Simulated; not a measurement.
Single-point calculation of Pd

System: Pd (Fm-3m, 1 atom in the cell).
Method: DFT, PBE, all-electron PAW with datasets made for the crystal, scalar-relativistic, no spin polarisation.

It belongs to a series of runs on one base structure; here: datasets made for the crystal in place of LAPW. Figures and captions count atoms from 1; the log counts them from 0 in places.

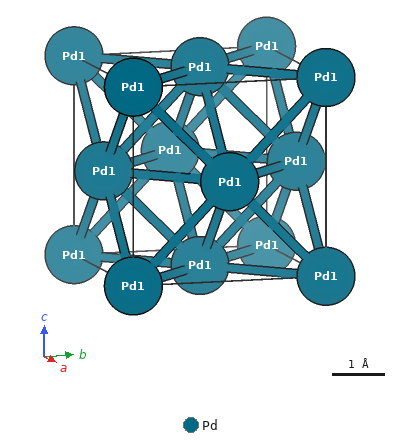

*The structure (ball-and-stick view of the cell 4 times as large as that of the calculation, set on its symmetry axes, seen slightly off an axis; atoms are numbered from 1 in the order of the input). An atom can appear more than once, as a periodic image.*

Near neighbours in the periodic cell (some may lie outside the picture): Pd has 12 Pd at 2.79 Å.

### Input
```yaml
crystal:
  lattice:
    - [0.0, 1.972353651, 1.972353651]
    - [1.972353651, 0.0, 1.972353651]
    - [1.972353651, 1.972353651, 0.0]
  atoms:
    - { symbol: Pd, position: [0.0, 0.0, 0.0] }
kpoints:
  mp_grid: { grid: [19, 19, 19] }
  band_path:
    path:
      - [0.0, 0.0, 0.0]
      - [0.5, 0.0, 0.5]
      - [0.625, 0.25, 0.625]
      - [0.375, 0.375, 0.75]
      - [0.0, 0.0, 0.0]
      - [0.5, 0.5, 0.5]
      - [0.5, 0.25, 0.75]
      - [0.5, 0.0, 0.5]
    npoints: 8
scf:
  occupations: { method: fermi_dirac, width: 0.08 }
hamiltonian:
  xc: pbe
  pseudopotentials: { kind: all_electron, datasets: crystal }
output:
  forces: true
  stress: true
  eigenvalues: true
  efg: { contact_densities: true }
```

Hardware: 1 thread of Arm Neoverse V2, 24 GiB of memory available, shared host.

Launched with:
```bash
dft run input.yaml --threads 1 --pin off --max-ram 2048MiB --backend cpu --events-out ev --progress --plain --runs-dir out
```

### Log
```
hamiltonian.pseudopotentials.datasets: crystal makes datasets for this crystal and solves the spheres of its atoms anew in each pass: cutoff 260.0 eV, the density's 1040.0 eV; recipe 992f2e37a673.33, for an error of 0.50 meV an atom under PBE, 0.5 meV for the cell; an energy difference from a run of another recipe may be off by several times the error for the cell, under r2SCAN by more, where some 0.1 meV an atom stays at smaller errors; Pd in spheres of 1.376 Å, 10 of its electrons in bands, 8 on its site; only band paths and densities of states list, in semicore columns, the levels of the semicore shells that are solved separately: 4s of Pd, 4p of Pd
Pd: output.efg is read without spin–orbit coupling, which moves field gradients at and beside such atoms by some per cent and up to a factor of two; PAW files take it under magnetization.noncollinear and magnetization.spin_orbit
Engine: dft, aarch64-unknown-linux-gnu
Pseudopotentials: kind: all_electron
Pseudopotential: Pd, paw, valence charge 18, recommended cutoff 260 eV (normal), crystal/all_electron/pbe/scalar/gaussian/Pd, Koelling and Harmon's equation, gaussian nucleus
Functional definition: PBE
  parameter kappa = 0.804
  parameter beta = 0.06672455060314922
  exchange = pbe_x(kappa = kappa, mu = beta*pi^2/3)
  correlation = pbe_c(beta = beta)
Crystal: 1 atoms, lattice volume = 15.346 Å³
Basis set: ecut = 260 eV, 137 PW (Γ), exchange–correlation on 30×30×30 points (8 copies of the dense FFT grid, shifted against one another)
Bands: 9, of which v1, the nominal top of the filled ones, is band 5 counted from 1 (4 counted from 0)
Symmetry: 48 space group operations
Space group: Fm-3m (ITA 225), of the structure as read, at distance tolerance 2.5e-5 Å
k-points: 220 of 6859
Non-local potential: Pd, projectors of the file, l = 0: 1, l = 1: 1, l = 2: 2
PAW form: soft (Blöchl's): semilocal exchange-correlation on the pseudo side does not see the compensation charge
PAW one-centre angular grid: Pd, 590 points (default); XC on its mesh's 1877 points in the sphere
Initial density: superposition of atomic densities (neutral atoms: chi_scale 0, normalization atom)
Initial wavefunctions: pseudopotential atomic-orbital guess
Functional: x = pbe(κ = 0.804, μ = 0.2195149727645171), c = pbe(β = 0.06672455060314922)
iter 1 solved again at ethr=1.17e-2 eV; its pass at ethr=1.00e-1 eV (dr2=1.17e0 eV) is discarded
SCF iter   1: F=—  HF=-137306.999664 eV  |F-HF|=—  |Δ(HF+E_count)|=         —  Δρ=8.95e-2  dr2=1.20e0  ethr=1.17e-2  ⟨swp⟩=2.2  Hψ=11588  notcnv=0
preconditioner: auto → none  [metal: Δε(μ)=0.002 eV  Ē_g=13.400 eV  σ=0.080 eV  W_gap=0.00  n_scr=0 (ndim 8)  ℏωp=30.0 eV  f_vac=0.000  D(μ)=2.42/eV (n_scr^D=50)]
iter 2 solved again at ethr=8.68e-4 eV; its pass at ethr=1.17e-2 eV (dr2=8.68e-2 eV) is discarded
SCF iter   2: F=—  HF=-137306.747356 eV  |F-HF|=—  |Δ(HF+E_count)|=   2.52e-1  Δρ=2.62e-2  dr2=8.75e-2  ethr=8.68e-4  ⟨swp⟩=2.1  Hψ=9659  notcnv=0  defer=1
SCF iter   3: F=—  HF=-137306.703625 eV  |F-HF|=—  |Δ(HF+E_count)|=   4.37e-2  Δρ=7.20e-3  dr2=7.27e-3  ethr=8.68e-4  ⟨swp⟩=3.0  Hψ=4702  notcnv=0
SCF iter   4: F=—  HF=-137306.701263 eV  |F-HF|=—  |Δ(HF+E_count)|=   2.36e-3  Δρ=9.41e-4  dr2=5.91e-5  ethr=7.27e-5  ⟨swp⟩=2.0  Hψ=3179  notcnv=0
SCF iter   5: F=—  HF=-137306.701942 eV  |F-HF|=—  |Δ(HF+E_count)|=   6.79e-4  Δρ=1.81e-4  dr2=2.59e-6  ethr=5.91e-7  ⟨swp⟩=2.9  Hψ=5025  notcnv=0
SCF iter   6: F=—  HF=-137306.701942 eV  |F-HF|=—  |Δ(HF+E_count)|=   2.64e-7  Δρ=4.08e-5  dr2=6.71e-8  ethr=2.59e-8  ⟨swp⟩=2.9  Hψ=3551  notcnv=0
SCF iter   7: F=-137306.701942 eV  HF=-137306.701942 eV  |F-HF|=6.34e-9  |Δ(HF+E_count)|=   1.84e-7  Δρ=7.55e-6  dr2=6.94e-9  ethr=6.71e-10  ⟨swp⟩=3.0  Hψ=4095  notcnv=0
SCF 1 converged in 7 iterations: F = -137306.701946 eV  dr2 = 6.94e-9
  Residual-converged pass: ⟨swp⟩=2.7  Hψ=3300  notcnv=0  max |occ|·‖R‖ = 3.7e-6 eV (tolerance 3.7e-6 eV)  dr2=6.85e-9  dr2_onsite=4.58e-9  max |Δocc| = 7.1e-10
  greatest PAW one-centre occupation: 0.855 electrons in one spin orbital (limit 2), on the Pd atom at site 0 (counted from 0), in its partial waves of l = 2
```

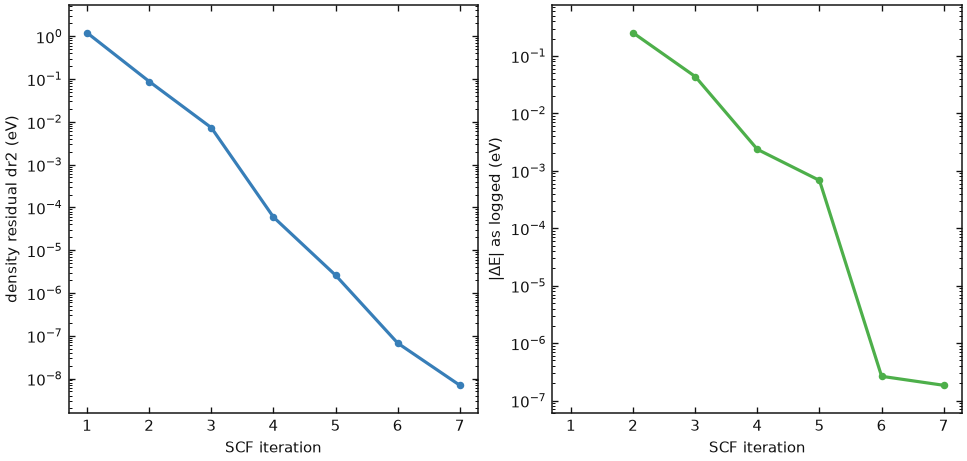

*Convergence of the self-consistent field: density residual dr2 and size of the energy change against the SCF iteration.*

The residual falls at every step.

```
NSCF: frozen V_eff on 57 k-points
SCF converged after 7 iterations
Free energy (F): -137306.701946 eV
Harris-Foulkes:  -137306.701946 eV  (|F-HF|=6.34e-9)
Internal energy: -137306.655929 eV  (E = F + TS)
E sigma→0 (E₀):  -137306.678937 eV
Entropy (-TS):   -0.046017 eV (-46.017 meV/atom)
Past the cutoff: the bands carry plane waves up to 1.75 times it, of which those up to 1.5 times it add -0.000377 eV an atom, each by itself; the spheres take 0.000406 eV an atom off the energy for waves past 1.75 times it
By the cutoff:   a pressure is off by up to 0.010 GPa (1.2 times the spheres' own share and the shells' term, over an atom's volume, and 0.004 GPa: a bound that held against runs at twice the plane waves)
Past the cutoffs: a stress includes 0.0039 GPa for waves and charges beyond them, in addition to the slope of what the spheres take
In the spheres:  the bands' charges fall short by 6.1e-7 e at most (sound up to 1e-3), those of shells solved beside the bands by 3.9e-7 e (sound up to 5e-4)
Fermi energy:    20.429443 eV
--- Per-component energies (eV) ---
  E_band       = 179.500420
  E_kinetic    = 133.000136
  E_local      = -1319.457022  (includes V_loc(G=0)·N_el)
  E_nonlocal   = 232.423407
  E_hartree    = 730.882374
  E_xc         = -60.088542
  E_vxc        = -69.656665  (∫ρ·V_xc dr)
  E_paw        = -138981.445827  (= ΣΔE_a)
  E_vpaw       = -4927.903713  (= ΣTr[D̂ρ^β])
  E_ewald      = -2711.304568
  E_smearing   = -0.046017  (= −TS)
  E_closure    = 4669.334114  (closes the sum)
  Σ components = -137306.701946   (vs F -137306.701946, Δ=0.00e0)
  The terms above E_closure are by the made datasets' own strengths, without shells solved beside the bands.
--- Forces (eV/Å), atoms counted from 1 ---
  atom   1  Pd     0.00000000    -0.00000000     0.00000000
  max |Σ_I F_I| component: 6.98e-32 eV/Å
--- Stress (GPa, compression-positive) ---
       -0.034607       0.000000      -0.000000
        0.000000      -0.034607       0.000000
        0.000000       0.000000      -0.034607
  P = ⅓ Tr σ = -0.0346 GPa (-0.346 kbar)
  It holds what live shells' own plane waves past their cutoff add
--- PAW observables at the nuclei: V_zz in 10²¹ V/m², potentials from the cell's mean, atoms counted from 1 ---
  atom   1  Pd V_zz =    -0.000000   η = 0.0000   by run symmetry: forbidden
            electrostatic potential = -7254.820938 V   contact ρ = 865660.984838 e/Å³
--- Band table (eV; the first three rows and the last of 220) ---
  k-point 0: bands = ["13.5479", "17.7387", "17.7387", "17.7387", "19.2485", "19.2485", "37.3948"]
  k-point 1: bands = ["13.6457", "17.7049", "17.7721", "17.7721", "19.2326", "19.2326", "37.4919"]
  k-point 2: bands = ["13.9296", "17.6186", "17.8607", "17.8607", "19.1979", "19.1979", "37.7064"]
  k-point 219: bands = ["16.3459", "17.0594", "17.3983", "19.1764", "20.6451", "28.7961", "28.9343"]
```

### Key numbers

```tsv
quantity	value
outcome	converged
space group (tolerance 0.01 Å)	Fm-3m (225)
electrons in bands (core shells apart)	10
free energy	−137306.7019 eV
Fermi energy	20.429 eV
pressure	−0.03 GPa
field gradient V_zz (10²¹ V/m²)	zero at all sites
largest force (length of the vector)	under 0.001 eV/Å
wall time	8.5 s
peak memory	0.41 GiB
```

### Notes

Notes on the run: the field gradients leave out spin–orbit coupling.
